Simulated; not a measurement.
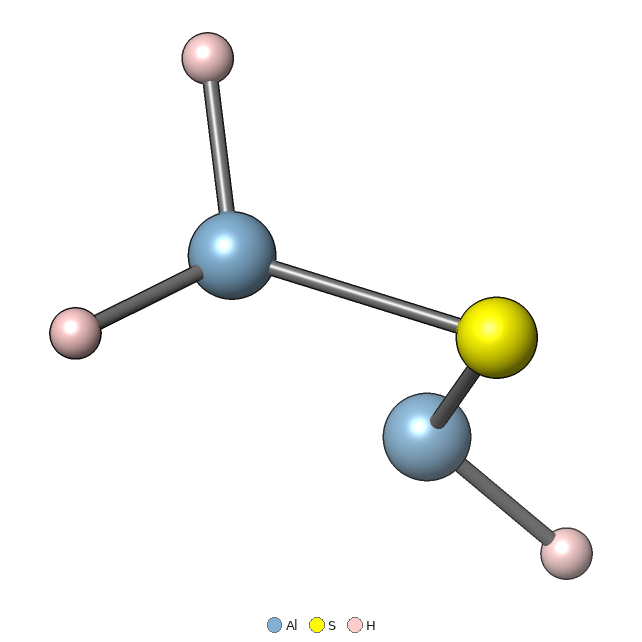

Charge −1, singlet. The geometry was computed by an optimisation with PBE0-D4/def2-TZVPD. No frequency run is at hand to confirm it as a minimum. Level of theory: RKS PBE0-D4/def2-TZVPPD.

What is the HOMO energy (Kohn–Sham orbital)?

Answer. −0.98 eV.

Run time: the PBE0-D4/def2-TZVPPD run behind this (6 atoms in its input) took 2.5 s (wall time) on 2 threads of Intel Xeon Platinum 8488C. The host was shared, and the program was a development build.
